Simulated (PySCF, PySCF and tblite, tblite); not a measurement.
# C8H10FN: conformers and averaged spectra, part 3 of 3

PySCF and tblite. Atoms count from 0. The steps go on from the part before.

## Step 11: Couplings, conformer 2: B3LYP/pcJ-1+6-31G*

The job: settings as JSON, then the geometry in Å.

```
{"job": {"xc": "B3LYP", "basis": {"default": "6-31G*", "H": "pcJ-1", "F": "pcJ-1"}, "nuclei": ["H", "F", "P", "Si", "B"], "kind": "j"}, "charge": 0, "multiplicity": 1}
C      1.846198     1.282415    -0.933632
C      1.572727     0.258664    -0.118798
C      2.604137    -0.251255     0.714235
N      3.433883    -0.659666     1.390898
C      0.279291    -0.438859    -0.021927
C      0.352164    -1.940750    -0.035084
C     -0.896769     0.195010     0.077571
C     -2.185125    -0.569187     0.152003
C     -1.034284     1.689108     0.161797
F     -1.954126     2.035548     1.126897
H      2.823419     1.735265    -0.955737
H      1.109709     1.669586    -1.615960
H     -0.163157    -2.336482    -0.910408
H      1.384063    -2.281698    -0.060175
H     -0.128856    -2.358512     0.848684
H     -2.291377    -1.227523    -0.709754
H     -3.032366     0.109336     0.185080
H     -2.211331    -1.190307     1.047151
H     -0.096455     2.183365     0.433447
H     -1.416893     2.106620    -0.779325
```

What it wrote:

```text
coarse grid: 17040 points
cycle   1  E = -465.3703615996  dE =  1.292e+00  |g| = 6.991e-01  |ddm| = 4.182e+00
cycle   2  E = -465.1764939188  dE =  1.939e-01  |g| = 1.212e+00  |ddm| = 1.657e+00
cycle   3  E = -465.4553071009  dE = -2.788e-01  |g| = 2.920e-01  |ddm| = 1.204e+00
cycle   4  E = -465.4740997112  dE = -1.879e-02  |g| = 8.062e-02  |ddm| = 2.962e-01
cycle   5  E = -465.4753076227  dE = -1.208e-03  |g| = 2.514e-02  |ddm| = 8.017e-02
cycle   6  E = -465.4754279193  dE = -1.203e-04  |g| = 6.826e-03  |ddm| = 2.532e-02
cycle   7  E = -465.4754379800  dE = -1.006e-05  |g| = 2.658e-03  |ddm| = 9.296e-03
cycle   8  E = -465.4754397081  dE = -1.728e-06  |g| = 6.095e-04  |ddm| = 2.991e-03
final grid: 165984 points
cycle   9  E = -465.4155567839  dE = -1.014e-04  |g| = 8.043e-03  |ddm| = 4.601e-02
cycle  10  E = -465.4155500758  dE =  6.708e-06  |g| = 9.879e-03  |ddm| = 1.654e-02
cycle  11  E = -465.4155721719  dE = -2.210e-05  |g| = 2.334e-03  |ddm| = 1.003e-02
cycle  12  E = -465.4155731869  dE = -1.015e-06  |g| = 7.458e-04  |ddm| = 2.334e-03
cycle  13  E = -465.4155732916  dE = -1.048e-07  |g| = 2.836e-04  |ddm| = 7.806e-04
cycle  14  E = -465.4155733067  dE = -1.503e-08  |g| = 7.538e-05  |ddm| = 2.634e-04
cycle  15  E = -465.4155733080  dE = -1.362e-09  |g| = 2.711e-05  |ddm| = 1.019e-04
cycle  16  E = -465.4155733082  dE = -1.747e-10  |g| = 7.264e-06  |ddm| = 2.831e-05
converged SCF energy = -465.4155733082

Indirect spin-spin couplings (Hz)
  i      j    bonds     total        FC       PSO       DSO        SD
  9 F   10 H    6     -1.395    -1.218     0.628    -0.782    -0.024
  9 F   11 H    6     -0.565    -0.172    -0.039    -0.474     0.119
  9 F   12 H    5      7.238     7.341     0.724    -0.840     0.014
  9 F   13 H    5      1.161     1.291     0.745    -0.937     0.062
  9 F   14 H    5      4.624     4.733     0.408    -0.428    -0.089
  9 F   15 H    4     -0.258    -0.358     1.409    -1.223    -0.085
  9 F   16 H    4      5.726     5.351    -0.716     1.360    -0.269
  9 F   17 H    4     -3.023    -2.581    -0.187    -0.199    -0.056
  9 F   18 H    2     54.177    48.818     9.795    -0.889    -3.546
  9 F   19 H    2     52.947    47.601     9.993    -0.970    -3.678
 10 H   11 H    2     -0.324     0.364     2.600    -3.288         -
 10 H   14 H    5      0.207     0.619     0.873    -1.285         -
 10 H   15 H    6     -1.078    -0.768     0.608    -0.917         -
 10 H   16 H    6     -0.303     0.004     0.679    -0.986         -
 10 H   17 H    6     -1.118    -0.782     0.691    -1.028         -
 10 H   18 H    6      0.229     0.217    -0.151     0.164         -
 10 H   19 H    6     -0.924    -0.705     0.426    -0.645         -
 11 H   12 H    5      0.284     0.412     0.165    -0.293         -
 11 H   13 H    5     -0.256     0.019     0.548    -0.823         -
 11 H   14 H    5      0.257     0.639     0.808    -1.190         -
 11 H   15 H    6     -0.956    -0.894     0.044    -0.106         -
 11 H   17 H    6     -1.304    -1.027     0.609    -0.886         -
 11 H   18 H    6      0.826     0.165    -1.332     1.993         -
 11 H   19 H    6     -0.154    -0.742    -1.316     1.904         -
 12 H   13 H    2    -15.279   -14.907     1.911    -2.283         -
 12 H   14 H    2    -19.406   -19.119     1.946    -2.234         -
 12 H   15 H    5      2.855     2.178    -1.587     2.264         -
 12 H   16 H    5      0.222     0.523     0.667    -0.968         -
 12 H   17 H    5      4.432     4.365    -0.090     0.156         -
 12 H   18 H    5      0.693     1.035     0.712    -1.054         -
 12 H   19 H    5      3.937     4.119     0.335    -0.518         -
 13 H   14 H    2    -14.171   -13.796     1.872    -2.247         -
 13 H   15 H    5      0.154     0.441     0.696    -0.983         -
 13 H   16 H    5      0.394     0.846     1.039    -1.491         -
 13 H   17 H    5      0.161     0.438     0.660    -0.937         -
 13 H   18 H    5     -0.271    -0.010     0.586    -0.847         -
 13 H   19 H    5     -0.182     0.158     0.744    -1.084         -
 14 H   15 H    5      4.788     4.620    -0.306     0.473         -
 14 H   17 H    5      3.043     2.350    -1.645     2.338         -
 14 H   18 H    5      0.893     1.167     0.528    -0.803         -
 14 H   19 H    5      4.120     4.474     0.772    -1.126         -
 15 H   16 H    2    -13.492   -13.044     1.886    -2.335         -
 15 H   17 H    2    -20.267   -19.961     1.923    -2.229         -
 15 H   18 H    4     -1.773    -1.242     1.154    -1.685         -
 15 H   19 H    4     -2.737    -2.579     0.235    -0.393         -
 16 H   17 H    2    -15.616   -15.210     1.811    -2.216         -
 16 H   19 H    4     -0.182    -0.368    -0.519     0.704         -
 17 H   18 H    4      0.542     0.984     0.946    -1.388         -
 17 H   19 H    4     -3.431    -2.939     1.164    -1.656         -
 18 H   19 H    2    -12.796   -12.335     1.311    -1.773         -
```

Run time: 59 s. Hardware: 1 thread of AMD EPYC 7B13, shared host; peak memory 1.3 GiB.

In short: HOMO -6.90 eV, LUMO -1.68 eV; dipole 3.85 D.

## Step 12: Couplings, conformer 3: B3LYP/pcJ-1+6-31G*

The job: settings as JSON, then the geometry in Å.

```
{"job": {"xc": "B3LYP", "basis": {"default": "6-31G*", "H": "pcJ-1", "F": "pcJ-1"}, "nuclei": ["H", "F", "P", "Si", "B"], "kind": "j"}, "charge": 0, "multiplicity": 1}
C      2.422350     0.131633     0.235130
C      1.440519    -0.609058    -0.280812
C      1.716994    -1.917909    -0.752411
N      1.926440    -2.974287    -1.145117
C      0.052095    -0.142017    -0.483776
C     -0.439852    -0.243744    -1.902510
C     -0.717038     0.347566     0.492472
C     -2.093272     0.884109     0.214930
C     -0.350926     0.387094     1.952258
F      0.595308    -0.535155     2.320022
H      3.424271    -0.250126     0.332236
H      2.243269     1.136199     0.577920
H      0.208819    -0.893196    -2.485684
H     -1.451625    -0.642410    -1.937677
H     -0.445994     0.740831    -2.372041
H     -2.430956     1.512538     1.035617
H     -2.805335     0.066523     0.098315
H     -2.104190     1.471637    -0.699687
H      0.041591     1.372599     2.238714
H     -1.237616     0.167850     2.559062
```

What it wrote:

```text
coarse grid: 17040 points
cycle   1  E = -465.3657844780  dE =  1.294e+00  |g| = 6.967e-01  |ddm| = 4.187e+00
cycle   2  E = -465.1972334442  dE =  1.686e-01  |g| = 1.166e+00  |ddm| = 1.636e+00
cycle   3  E = -465.4518778684  dE = -2.546e-01  |g| = 2.825e-01  |ddm| = 1.145e+00
cycle   4  E = -465.4692618715  dE = -1.738e-02  |g| = 8.392e-02  |ddm| = 2.949e-01
cycle   5  E = -465.4705486218  dE = -1.287e-03  |g| = 2.802e-02  |ddm| = 8.497e-02
cycle   6  E = -465.4707024927  dE = -1.539e-04  |g| = 8.252e-03  |ddm| = 2.912e-02
cycle   7  E = -465.4707185406  dE = -1.605e-05  |g| = 2.718e-03  |ddm| = 1.052e-02
cycle   8  E = -465.4707202363  dE = -1.696e-06  |g| = 6.918e-04  |ddm| = 3.000e-03
final grid: 165984 points
cycle   9  E = -465.4104626301  dE = -9.031e-05  |g| = 8.631e-03  |ddm| = 3.780e-02
cycle  10  E = -465.4104525103  dE =  1.012e-05  |g| = 1.126e-02  |ddm| = 1.741e-02
cycle  11  E = -465.4104795982  dE = -2.709e-05  |g| = 2.327e-03  |ddm| = 1.047e-02
cycle  12  E = -465.4104806040  dE = -1.006e-06  |g| = 7.721e-04  |ddm| = 2.282e-03
cycle  13  E = -465.4104807171  dE = -1.131e-07  |g| = 2.773e-04  |ddm| = 8.120e-04
cycle  14  E = -465.4104807317  dE = -1.465e-08  |g| = 8.075e-05  |ddm| = 2.768e-04
cycle  15  E = -465.4104807334  dE = -1.669e-09  |g| = 2.370e-05  |ddm| = 1.026e-04
cycle  16  E = -465.4104807335  dE = -1.273e-10  |g| = 7.280e-06  |ddm| = 2.553e-05
converged SCF energy = -465.4104807335

Indirect spin-spin couplings (Hz)
  i      j    bonds     total        FC       PSO       DSO        SD
  9 F   10 H    6     -0.158     0.351    -0.462    -0.134     0.087
  9 F   11 H    6      3.475     3.018    -0.211     0.598     0.070
  9 F   13 H    5      2.157     2.342     0.516    -0.688    -0.013
  9 F   14 H    5      1.806     1.997     0.740    -0.942     0.011
  9 F   16 H    4     -0.941    -0.531     0.501    -0.789    -0.122
  9 F   17 H    4      4.774     5.345     0.647    -1.300     0.081
  9 F   18 H    2     51.136    45.146    10.392    -0.891    -3.510
  9 F   19 H    2     53.321    47.829    10.006    -0.893    -3.620
 10 H   11 H    2     -0.584     0.090     2.529    -3.203         -
 10 H   13 H    5     -0.232     0.191     0.908    -1.332         -
 10 H   15 H    6     -0.349    -0.044     0.663    -0.968         -
 10 H   16 H    6     -0.756    -0.418     0.717    -1.056         -
 10 H   17 H    6     -0.471    -0.160     0.616    -0.926         -
 10 H   18 H    6     -0.921    -0.706     0.426    -0.641         -
 10 H   19 H    6     -0.632    -0.253     0.995    -1.375         -
 11 H   12 H    5     -0.255     0.015     0.550    -0.820         -
 11 H   14 H    5      0.384     0.432    -0.023    -0.025         -
 11 H   15 H    6     -0.271    -0.197     0.144    -0.218         -
 11 H   16 H    6     -1.120    -0.851     0.611    -0.880         -
 11 H   17 H    6     -0.332    -0.281     0.029    -0.080         -
 11 H   18 H    6     -0.228    -0.783    -1.383     1.938         -
 11 H   19 H    6     -0.581    -0.294     0.761    -1.049         -
 12 H   13 H    2    -13.916   -13.522     1.857    -2.251         -
 12 H   14 H    2    -16.415   -16.070     1.911    -2.257         -
 12 H   15 H    5      0.534     0.989     1.044    -1.499         -
 12 H   16 H    5      0.503     0.775     0.624    -0.896         -
 12 H   19 H    5      0.537     0.900     0.812    -1.175         -
 13 H   14 H    2    -18.037   -17.714     1.967    -2.290         -
 13 H   16 H    5      2.945     2.396    -1.317     1.866         -
 13 H   17 H    5      2.646     2.190    -0.948     1.403         -
 13 H   18 H    5      3.315     3.655     0.765    -1.105         -
 13 H   19 H    5      1.376     1.565     0.382    -0.571         -
 14 H   15 H    5      1.144     1.423     0.606    -0.885         -
 14 H   16 H    5      5.229     5.369     0.357    -0.496         -
 14 H   17 H    5      1.897     1.286    -1.442     2.052         -
 14 H   18 H    5      5.619     5.811     0.352    -0.543         -
 14 H   19 H    5      3.056     3.389     0.749    -1.082         -
 15 H   16 H    2    -16.823   -16.419     2.013    -2.417         -
 15 H   17 H    2    -13.435   -12.969     1.967    -2.433         -
 15 H   18 H    4     -0.792    -1.037    -0.537     0.782         -
 16 H   17 H    2    -18.122   -17.762     1.976    -2.336         -
 16 H   18 H    4     -4.429    -3.969     1.035    -1.495         -
 16 H   19 H    4     -2.176    -2.276    -0.315     0.415         -
 17 H   18 H    4     -1.257    -1.005     0.490    -0.742         -
 17 H   19 H    4     -0.493    -0.069     1.009    -1.433         -
 18 H   19 H    2    -15.869   -15.391     1.389    -1.867         -
```

Wall time 60 s (1 thread of AMD EPYC 7B13, shared host); peak memory 1.3 GiB.

This run: HOMO -6.70 eV, LUMO -1.31 eV; dipole 5.30 D.

## Step 13: Boltzmann average: properties at WP04/pcSseg-1 in tetrahydrofuran

The job: settings as JSON, then the geometry in Å.

```
{"job": {"study": "conf", "smiles": "C=C(C#N)/C(C)=C(/C)CF", "search": {"seed": 8013, "n_embed": 90, "ff_keep": 18, "window": 3.0, "nmax": 4, "temps": [150, 200, 250, 298.15, 400], "t_ref": 298.15, "order": 0.0005}, "level": {"nmr": {"xc": "WP04", "basis": "pcSseg-1", "solvent": "tetrahydrofuran"}, "sp": {"xc": "PBE0", "basis": "def2-SVP", "solvent": "tetrahydrofuran"}, "j": {"xc": "B3LYP", "basis": {"default": "6-31G*", "H": "pcJ-1", "F": "pcJ-1"}, "nuclei": ["H", "F", "P", "Si", "B"]}}, "kind": "conf"}, "charge": 0, "multiplicity": 1}
C      2.071609    -0.116280    -1.205297
C      1.577180    -0.091083     0.035926
C      2.454020     0.134110     1.129142
N      3.159059     0.327746     2.011977
C      0.162900    -0.323109     0.388108
C     -0.065922    -1.315312     1.495016
C     -0.849164     0.305508    -0.222453
C     -2.284555     0.016848     0.104347
C     -0.642826     1.375402    -1.258101
F     -0.728953     0.850227    -2.535938
H      3.120229     0.044580    -1.394079
H      1.443321    -0.315283    -2.055944
H     -0.474062    -2.242533     1.091700
H      0.867150    -1.548701     2.002421
H     -0.770897    -0.925215     2.226561
H     -2.913625     0.246507    -0.752554
H     -2.614820     0.632080     0.942746
H     -2.429038    -1.026398     0.370690
H     -1.429095     2.134977    -1.191056
H      0.342341     1.846610    -1.186249
```

What it wrote:

```text
conformer  sym    E(xTB)   E(DFT)   G(298.15 K)  weight  dipole/D
    1     C1      0.000    0.000    0.000   0.6497    3.562
    2     C1      0.547    0.399    0.389   0.3370    4.884
    3     C1      1.372    2.497    2.302   0.0134    6.628

mean shielding (ppm) by class
class atoms           150 K      200 K      250 K   298.15 K      400 K
  0 C  0             29.857     29.942     30.009     30.061      30.15
  1 C  1             48.055     48.063     48.064      48.06     48.037
  2 C  2             52.456     52.465      52.47     52.472      52.47
  3 N  3            -32.892    -32.874    -32.853    -32.828    -32.763
  4 C  4             31.145     31.524     31.829     32.083     32.548
  5 C  5            153.391    153.399    153.404    153.406    153.403
  6 C  6             30.068     29.894     29.768     29.678     29.556
  7 C  7              153.9    154.141    154.325    154.469    154.704
  8 C  8              86.03      86.13     86.201     86.249     86.305
  9 F  9            401.337    401.878    402.284    402.591    403.062
 10 H  10            25.599     25.601     25.603     25.604     25.608
 11 H  11            25.769     25.814     25.848     25.873     25.912
 12 H  12,13,14      29.851     29.855     29.859     29.862     29.868
 13 H  15,16,17      29.927     29.932     29.937     29.941     29.953
 14 H  18,19         26.889     26.872     26.858     26.847     26.828
```

The search (ETKDG and KDG, MMFF94s, GFN2-xTB) embedded 90 structures, kept 6 distinct ones after the force field and 3 after xTB; 3 were carried on (window 3.0 kcal/mol at the search's own energies). Energies: PBE0/def2-SVP in tetrahydrofuran with D3(BJ).

The conformers at 298 K:

```csv
no.,group,mirror pair,ΔE xTB,ΔE DFT,ΔG,weight (%),μ (D),C0–C1–C4–C5 (°),C7–C6–C8–F9 (°),"A, B, C (GHz)"
1,C1,yes,0.00,0.00,0.00,65.0,3.56,131,-84,"1.96, 0.94, 0.71"
2,C1,yes,0.55,0.40,0.39,33.7,4.88,133,42,"2.00, 0.85, 0.71"
3,C1,yes,1.37,2.50,2.30,1.3,6.63,123,155,"1.75, 1.08, 0.80"
```

Energies in kcal/mol. ΔG holds xTB vibrations and rotation, symmetry numbers and mirror pairs.

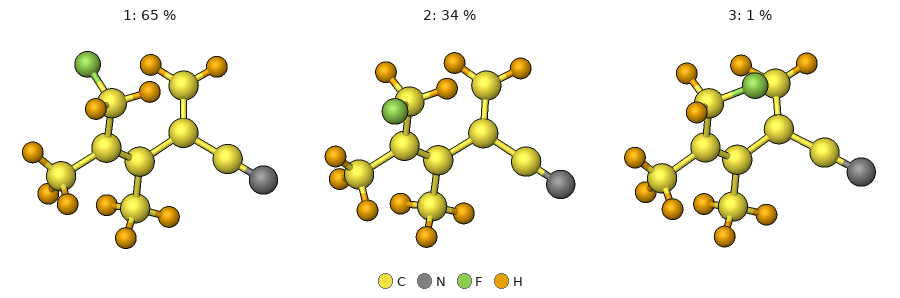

The conformers with their weights.

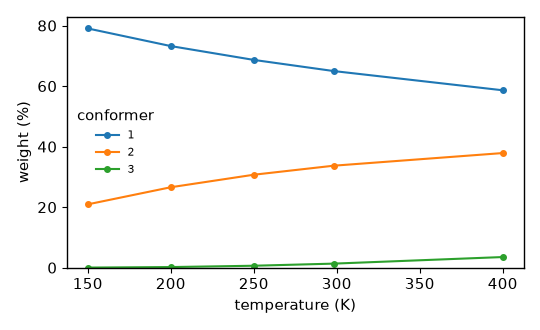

Weights against temperature.

Other ways of weighting, at the same temperature:

```csv
scheme,1,2,3,mean μ (D)
DFT free energy,65,34,1,4.05
"DFT energy, symmetry counted",66,33,1,4.03
DFT energy alone,66,33,1,4.03
"xTB energy, symmetry counted",67,27,7,4.12
xTB free energy,65,26,9,4.18
lowest conformer only,100,0,0,3.56
equal weights,33,33,33,5.03
conformers found from three starts alone,0,96,4,4.95
```

Shifts against references run at the same level (13C TMS 175.8, 1H TMS 31.98 ppm of shielding), by class of atoms, at 298 K:

| atoms | environment | no. 1 | no. 2 | no. 3 | average |
| --- | --- | --- | --- | --- | --- |
| C6 | fully substituted alkene carbon | 145.1 | 148.2 | 144.8 | 146.1 |
| C0 | terminal =CH2 carbon | 146.2 | 144.8 | 145.0 | 145.7 |
| C4 | fully substituted alkene carbon | 146.0 | 139.6 | 137.0 | 143.7 |
| C1 | fully substituted alkene carbon | 127.8 | 127.6 | 129.1 | 127.7 |
| C2 | nitrile carbon | 123.4 | 123.2 | 123.8 | 123.3 |
| C8 | allylic sp3 CH2 bonded to F | 90.1 | 88.3 | 91.0 | 89.5 |
| C5 | allylic methyl carbon | 22.4 | 22.3 | 22.9 | 22.4 |
| C7 | allylic methyl carbon | 22.8 | 18.6 | 20.0 | 21.3 |
| H10 | hydrogen on a terminal =CH2 carbon | 6.39 | 6.36 | 6.27 | 6.38 |
| H11 | hydrogen on a terminal =CH2 carbon | 6.38 | 5.59 | 6.12 | 6.11 |
| H18, H19 | hydrogen on an allylic sp3 CH2 bonded to F | 5.03 | 5.33 | 5.33 | 5.13 |
| H12, H13, H14 | hydrogen on an allylic methyl carbon | 2.14 | 2.07 | 2.00 | 2.12 |
| H15, H16, H17 | hydrogen on an allylic methyl carbon | 2.07 | 2.00 | 1.70 | 2.04 |
| N3 | nitrile nitrogen | -32.9 (σ) | -32.7 (σ) | -30.5 (σ) | -32.8 (σ) |
| F9 | fluorine on an sp3 carbon | 399.4 (σ) | 408.8 (σ) | 402.9 (σ) | 402.6 (σ) |

Couplings (Hz, B3LYP/pcJ-1+6-31G*; one pair named for each class), from conformers that hold 100 % of the weight:

| pair | bonds | no. 1 | no. 2 | no. 3 | average |
| --- | --- | --- | --- | --- | --- |
| F9–H18 | 2 | 55.5 | 53.6 | 52.2 | 54.8 |
| H15–H16 | 2 | -16.3 | -16.5 | -16.1 | -16.4 |
| H12–H13 | 2 | -16.4 | -16.3 | -16.1 | -16.3 |
| H18–H19 | 2 | -9.7 | -12.8 | -15.9 | -10.8 |
| H10–H11 | 2 | -0.7 | -0.3 | -0.6 | -0.6 |
| F9–H15 | 4 | -5.4 | 0.8 | 1.3 | -3.2 |

Effective distances for nuclear Overhauser effects, ⟨r⁻⁶⟩^(−1/6) over all pairs of two classes (Å): H10···H11 1.84; H11···H18 2.72; H12···H15 2.95; H15···H18 3.11; H10···H18 3.64.

## Step 14: Summary of results

What follows sums up all 3 parts.

| quantity | value |
| --- | --- |
| conformers | 3; the first in weight is no. 1 (C1), 65 % at 298 K |
| root-mean-square dipole | 4.11 D |
| averaged 13C shifts (WP04/pcSseg-1 in tetrahydrofuran) | 146.1, 145.7, 143.7, 127.7, 123.3, 89.5, 22.4, 21.3 ppm |
| averaged 1H shifts (WP04/pcSseg-1 in tetrahydrofuran) | 6.38, 6.11, 5.13, 2.12, 2.04 ppm |

**Reading.** Conformer 1 leads with 65 % at 298 K, and its share goes from 79 % at 150 K to 59 % at 400 K. Among conformers over 5 %, H11 differs by 0.79 ppm, while the average moves by 0.14 ppm from 150 to 400 K.
